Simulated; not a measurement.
CH₉FSi₃···H₃Si···H₂O···H

The calculation's input:

```
crystal:
  periodic: [false, false, false]
  atoms:
    - {symbol: Si, position_ang: [-0.326323, 0.061499, -0.417623]}
    - {symbol: Si, position_ang: [-0.611207, -0.330590, 2.056333]}
    - {symbol: Si, position_ang: [1.658491, -0.745070, -1.483787]}
    - {symbol: Si, position_ang: [-2.084523, -1.492038, -0.582352]}
    - {symbol: C, position_ang: [-0.931230, 1.825102, -0.659468]}
    - {symbol: H, position_ang: [2.178028, 1.256065, 0.214734]}
    - {symbol: F, position_ang: [2.282958, 0.980969, -1.205282]}
    - {symbol: H, position_ang: [0.696702, 0.406394, 1.044842]}
    - {symbol: O, position_ang: [1.868108, 1.276265, 1.187172]}
    - {symbol: H, position_ang: [0.353642, 0.000110, 3.138150]}
    - {symbol: H, position_ang: [-1.859027, 0.440632, 2.262294]}
    - {symbol: H, position_ang: [-0.837120, -1.795723, 2.062065]}
    - {symbol: H, position_ang: [0.991422, -2.124931, -1.609387]}
    - {symbol: H, position_ang: [2.767694, -1.206464, -0.592723]}
    - {symbol: H, position_ang: [1.822069, -0.489783, -2.940521]}
    - {symbol: H, position_ang: [-3.214066, -1.196742, 0.342195]}
    - {symbol: H, position_ang: [-2.575933, -1.367721, -1.982783]}
    - {symbol: H, position_ang: [-1.588276, -2.865976, -0.335141]}
    - {symbol: H, position_ang: [-1.787788, 2.073330, -0.030636]}
    - {symbol: H, position_ang: [-1.225180, 1.941500, -1.706224]}
    - {symbol: H, position_ang: [-0.121759, 2.530335, -0.464115]}
    - {symbol: H, position_ang: [2.543418, 0.822839, 1.702257]}
basis:
  gaussian: {orbitals: def2-TZVPP}
hamiltonian: {xc: pbe0, dispersion: d4}
output: {orbitals: {seedname: orbitals}}
```

Command:

```sh
dft run in.yaml --threads 4 --pin off --events-out ev --progress --plain --max-ram 46080MiB --backend cuda --devices 0, --max-vram 37GiB
```

A transition-state structure; geometry: PBE0-D4/def2-TZVP.

The calculation used RKS PBE0-D4/def2-TZVPP.

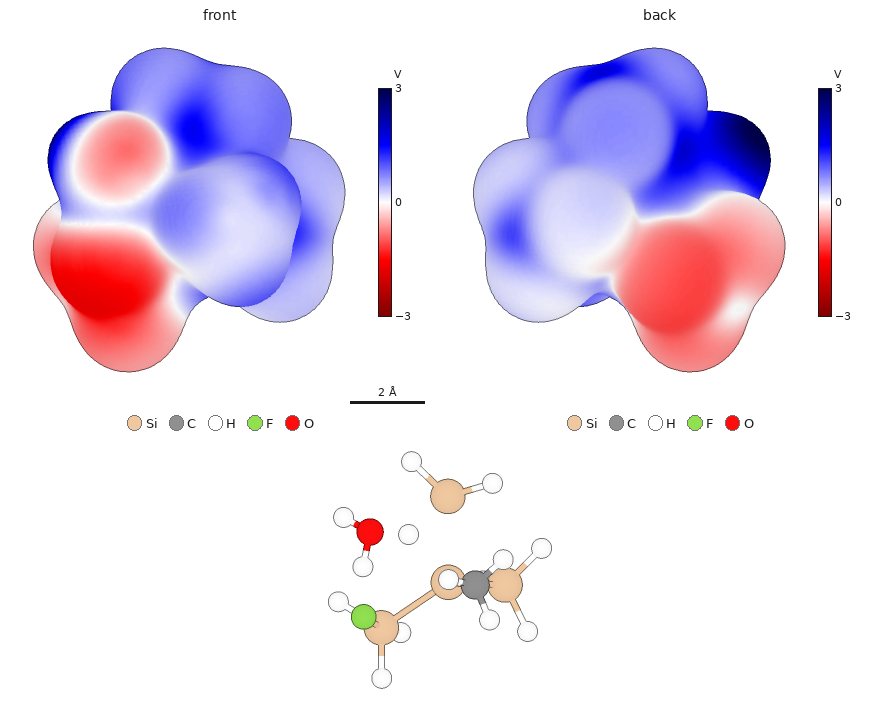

Figure 1. The electrostatic potential painted on the density surface at 0.002 e/bohr³, seen from the front and from behind; red is negative and blue positive. The bare structure is drawn below in the same view.

> Describe the electrostatic potential map.

The most negative region (about −1.7 V, or −39 kcal/mol for a unit charge) lies over F7, the most positive (about +2.9 V, or +67 kcal/mol for a unit charge) over H22.

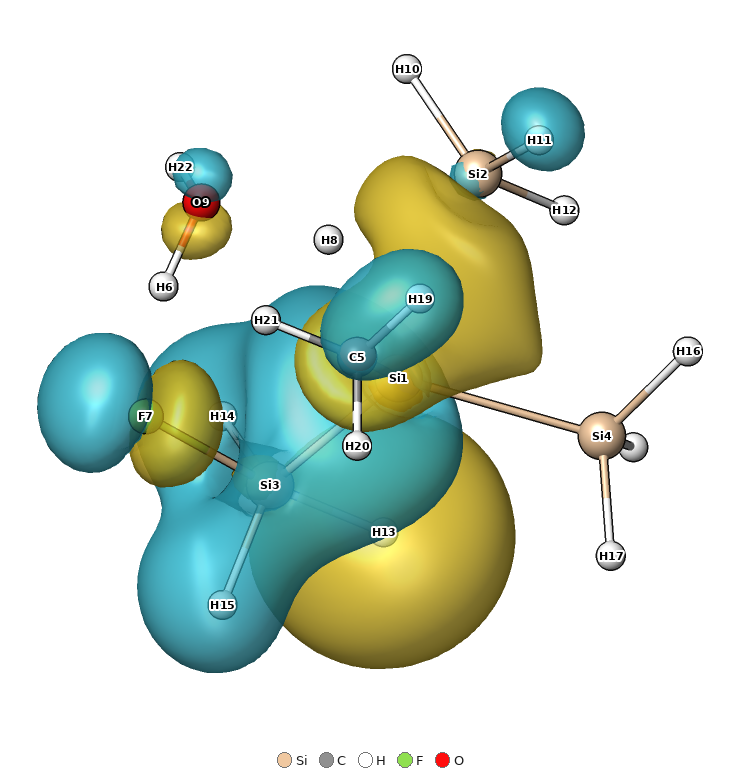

Figure 2. One frontier orbital at ±0.06 Å⁻³ᐟ² (yellow and cyan are the two phases), seen at a tilt.

> Which orbital is it: HOMO or LUMO?

The HOMO, at −6.66 eV. Its weight (Hirshfeld) is mainly on H13 (about 30 %), Si3 (about 25 %), Si1 (about 15 %) and F7 (about 10 %).

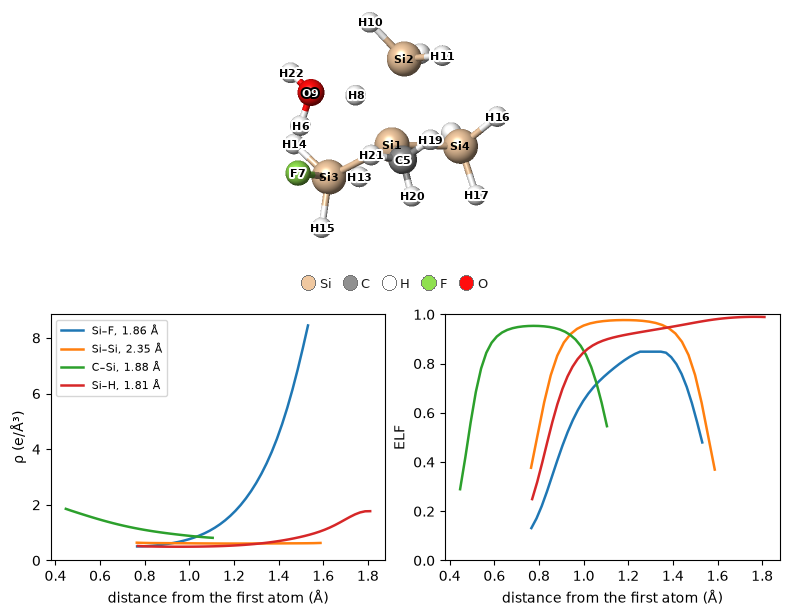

Figure 3. Electron density and ELF along straight lines between neighbouring atoms. The curves leave out the atomic cores. The structure is drawn too.

> Compare the contacts.

Si–F (1.86 Å): ρ at the midpoint is about 0.63 e/Å³; the ELF peaks at about 0.85 in the valence shell of F, 0.6 Å from its nucleus, and is about 0.50 at the midpoint.
Si–Si (2.35 Å): ρ at the midpoint is about 0.61 e/Å³; the ELF peaks at about 1 between the atoms: localised, covalent bonding.
C–Si (1.88 Å): ρ is about 0.94 e/Å³ halfway; the ELF peaks at about 0.95 between the atoms; a shared electron pair.
Si2···H8 (1.81 Å): the density falls to about 0.5 e/Å³ on the way; the ELF climbs to about 1 towards the hydrogen, as it does in any bond to H.

Cost: the PBE0-D4/def2-TZVPP run behind this (22 atoms in its input) took 4.2 s (wall time) on one NVIDIA H100 GPU, with 4 threads of AMD EPYC 7R13. The host and GPU were shared, so the time is rough. The program was a development build.
